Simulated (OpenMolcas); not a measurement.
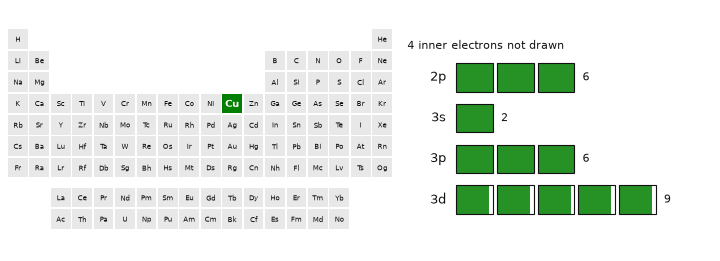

**Figure 1.** Left, the place of copper in the periodic table; right, the outer shells of the leading configuration of the lowest level: a box for each of the 2l + 1 orbitals, shaded by the share of the shell that is filled, with the electron count at the right.

# Multiconfigurational calculation, with input and output: Cu²⁺ complex

Cu²⁺ with 6 ligands (F; octahedron, 2.076 Å), embedded in LiF by model potentials and point charges, whose field is part of the energies. Computed at this level: state-averaged SS-CASPT2, IPEA shift 0.25, imaginary shift 0.1 hartree, closed shells 3s 3p of the metal and the valence shells of the ligands correlated, active space 9 electrons in the shell 3d, basis ANO-RCC-VDZP on the metal and ANO-RCC-VDZP on the ligands, DKH2 scalar Hamiltonian, spin-orbit coupling by RASSI with atomic mean-field integrals (OpenMolcas).

Output (extracts):
```
--- CASPT2 ---
Orbital specifications:
      -----------------------

      Symmetry species                           1   2
                                                ag  au
      Frozen orbitals                            5   6
      Inactive orbitals                         13  15
      Active orbitals                            5   0
      Secondary orbitals                        34  40
      Deleted orbitals                           0   0
      Number of basis functions                 57  61
Type of calculation                        SS-CASPT2
      Fock operator                              state-specific
      IPEA shift                                 0.25
      Real shift                                 0.00
      Imaginary shift                            0.10
      The input orbitals will be transformed to quasi-canonical
Reference energy:       -2253.2280351981
      E2 (Non-variational):      -1.7377940179
      Shift correction:          -0.0008490640
      E2 (Variational):          -1.7386430819
      Total energy:           -2254.9666782800
      Residual norm:              0.0000001868
      Reference weight:           0.74347
      Contributions to the CASPT2 correlation energy
      Active & Virtual Only:         -0.2982897036
      One Inactive Excited:          -0.2319637315
      Two Inactive Excited:          -1.2075405828
Reference energy:       -2253.2280351980
      E2 (Non-variational):      -1.7377932724
      Shift correction:          -0.0008490626
      E2 (Variational):          -1.7386423350
      Total energy:           -2254.9666775330
      Residual norm:              0.0000001873
      Reference weight:           0.74347
      Contributions to the CASPT2 correlation energy
      Active & Virtual Only:         -0.2982892067
      One Inactive Excited:          -0.2319634281
      Two Inactive Excited:          -1.2075406376
::    CASPT2 Root  1     Total energy:  -2254.96667828
::    CASPT2 Root  2     Total energy:  -2254.96667753
::    CASPT2 Root  3     Total energy:  -2254.92817802
::    CASPT2 Root  4     Total energy:  -2254.92817802
::    CASPT2 Root  5     Total energy:  -2254.92817802
```

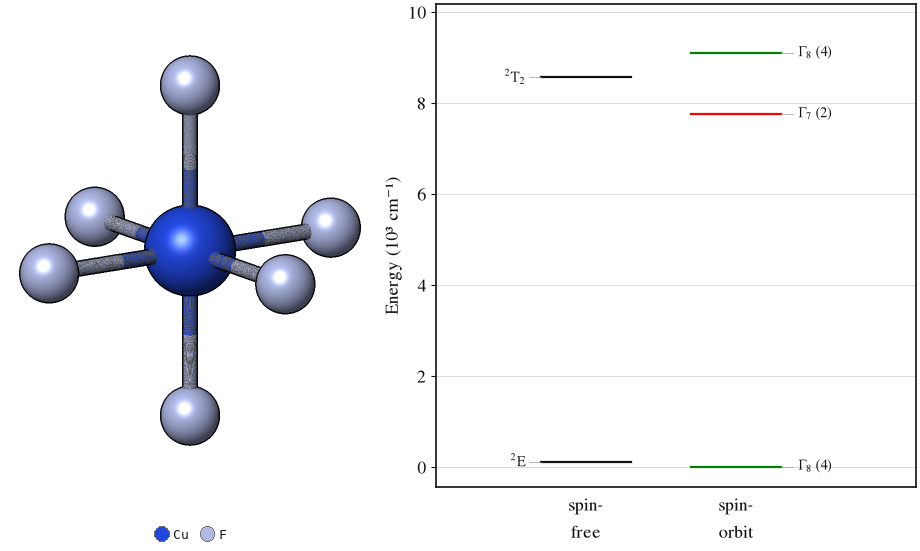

**Figure 2.** Cu²⁺ (3d⁹) as a dopant in LiF, a cluster with its 6 nearest F⁻ at 2.076 Å (octahedron) embedded in model potentials and point charges; the geometry was set, not optimised, and its levels. Labels give the representation in O, Td, D4 or D3 as the site allows (double group for half-integer spin) where it could be assigned and, in brackets, the degeneracy; spin-free states, where drawn, share the zero of the spin-orbit levels. The ground level is Γ₈, 4-fold degenerate, 100 % from states of spin multiplicity 2. The next level lies at 7,740 cm⁻¹ (Γ₇). The lowest spin-free state is ²E, from the free-ion D term; of the same spin there follows at 8,450 cm⁻¹ (²T₂) above it. A ligand-field fit to the spin-free states gives |10Dq| = 8,450 cm⁻¹.

Input file:
```
&GATEWAY
Basis set
Cu.ANO-RCC-VDZP.
Cu1 0.0 0.0 0.0 Angstrom
End of basis
Basis set
F.ANO-RCC-VDZP.
L1 2.076000 0.000000 0.000000 Angstrom
L2 0.000000 2.076000 0.000000 Angstrom
L3 0.000000 0.000000 2.076000 Angstrom
End of basis
Basis set
Li.EMB-AIMP.Seijo.0s.0s.ECP.LiF.
PseudoCharge
* 67 symmetry-unique lattice sites within 7.6 angstrom
End of basis
Basis set
F.EMB-AIMP.Seijo.0s.0s.ECP.LiF.
PseudoCharge
* 55 symmetry-unique lattice sites within 7.6 angstrom
End of basis
Symmetry
XYZ
AngMom=0.0 0.0 0.0
AMFI
RICD
XField
973 Angstrom 0
* Evjen-weighted lattice charges
&SEWARD
&RASSCF
FileOrb=start.orb
Symmetry=1
Spin=2
nActEl=9 0 0
Inactive=18 21
Ras2=5 0
CIRoot=5 5 1
SDav=5
CIMx=300
Iter=150 100
PrWF=0.3
OrbListing=Nothing
MaxOrb=0
LevShft=1.0
>>> COPY $Project.JobIph JOB001
&RASSI
NrOfJobIphs=1 5
1 2 3 4 5
IphNames
JOB001
EJob
SpinOrbit
DIPRint=1.0
SOCoupling=1000.0
Subsets=2
Property=9
'ANGMOM' 1 'ANGMOM' 2 'ANGMOM' 3 'MLTPL  1' 1 'MLTPL  1' 2 'MLTPL  1' 3
'AMFI' 1 'AMFI' 2 'AMFI' 3
SOProperty=3
'ANGMOM' 1 'ANGMOM' 2 'ANGMOM' 3
>>> COPY JOB001 $Project.JobIph
&CASPT2
Multistate=5 1 2 3 4 5
NoMult
Frozen=5 6
IPEA=0.25
Imaginary=0.1
MaxIter=60
WThr=0.0 0.3 0.05
PrWF=0.5
NoMix
```

The file start.orb holds starting orbitals from an earlier step. A driver script formed the levels outside the program, from RASSI's spin-orbit matrix and the CASPT2 energies (for multi-state variants, the effective Hamiltonian), averaged over the components of each term or state. The log and the time are those of the CASPT2 step.

Run as:
```bash
OMP_NUM_THREADS=1 MOLCAS_MEM=2457 MOLCAS_PROJECT=a pymolcas a.inp > a.log  # once for each step of the input, in one work folder
```

Summary:

- outcome: converged
- energy of the lowest spin-free term: −2254.96668 hartree
- energy of the lowest spin-orbit level: −2254.96720 hartree
- CASPT2 correlation energy: −1.7386 hartree
- largest spread among components of a term: 0.2 cm⁻¹
- lowest reference weight: 0.743
- hardware: 1 thread of Arm Neoverse V2, 24 GiB of memory available, shared host
- wall time: 7.6 s
- peak memory: 0.18 GiB

Remarks:

Caveats: orbital doublet at a regular site, Jahn-Teller distortion not allowed for; with a single d shell and no ligand orbitals active, the ligand field and the g values of a late 3d ion can be well off; the geometry is set by hand, with no relaxation.
